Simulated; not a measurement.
# Single-point calculation of InN2H4

- system: InN2H4, multiplicity 2
- method: PBE/def2-TZVP, UKS, core potentials def2-TZVP

The geometry was optimised with B3LYP/def2-SVP.

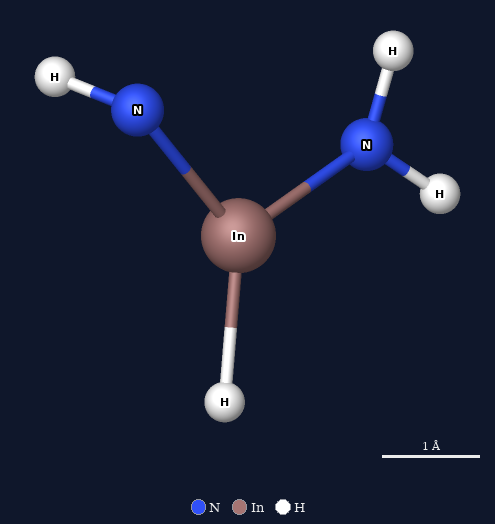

*The input geometry (ball-and-stick view, seen at a tilt). Sticks mark near contacts.*

**The input**
```yaml
crystal:
  periodic: [false, false, false]
  atoms:
    - {symbol: "N", position_ang: [-0.818574, 0.724666, -1.443309]}
    - {symbol: In, position_ang: [0.233887, 0.481693, 0.364524]}
    - {symbol: N, position_ang: [0.860486, -1.425256, 0.711378]}
    - {symbol: H, position_ang: [-1.824955, 0.537606, -1.277282]}
    - {symbol: H, position_ang: [0.635279, 1.745000, 1.466227]}
    - {symbol: H, position_ang: [1.606219, -1.624637, 1.373043]}
    - {symbol: H, position_ang: [0.845958, -2.128273, -0.022780]}
basis:
  gaussian:
    orbitals: def2-TZVP
hamiltonian:
  xc: pbe
magnetization:
  spin_polarized: true
  initial_magnetization: 1
```

Machine: 1 thread of Arm Neoverse V2, 24 GiB of memory available, shared host.

Run as:
```bash
dft run molecule.yaml --threads 1 --pin off --max-ram 3480MiB --events-out events.jsonl --progress --plain --runs-dir runs
```

**Output**
```
Functional definition: PBE
  name "PBE"
  parameter kappa = 0.804
  parameter beta = 0.06672455060314922
  exchange = pbe_x(kappa = kappa, mu = beta*pi^2/3)
  correlation = pbe_c(beta = beta)
874 factors; their error is unknown
mean field evaluation 1: about -8191.1509 eV, gradient 7.5e1 eV
mean field evaluation 2: about -8001.2104 eV, gradient 1.6e2 eV
mean field evaluation 4: about -8197.1660 eV, gradient 5.7e1 eV
mean field evaluation 8: about -8214.5918 eV, gradient 2.9e0 eV
mean field evaluation 16: about -8214.6200 eV, gradient 6.5e-3 eV
mean field evaluation 32: about -8212.3865 eV, gradient 6.2e0 eV
mean field -8214.62003258 eV, -301.8817181279 hartree, gradient 2.9e-5 eV, S^2 0.754584; 4 other end points of the search recorded, 0 dependent functions left out
reference -8214.62008986 eV, -301.8817202329 hartree; 20, 19 occupied and 116, 117 virtual orbitals, 874 factors
Total energy: -8214.62008986 eV, -301.8817202329 hartree
```

**Results in brief**

- outcome: converged
- total energy: −301.881720 hartree
- basis functions: 136
- ⟨S²⟩: 0.755
- SCF solution under orbital rotations: stable
- wall time: 6.6 s
- peak memory: 0.18 GiB
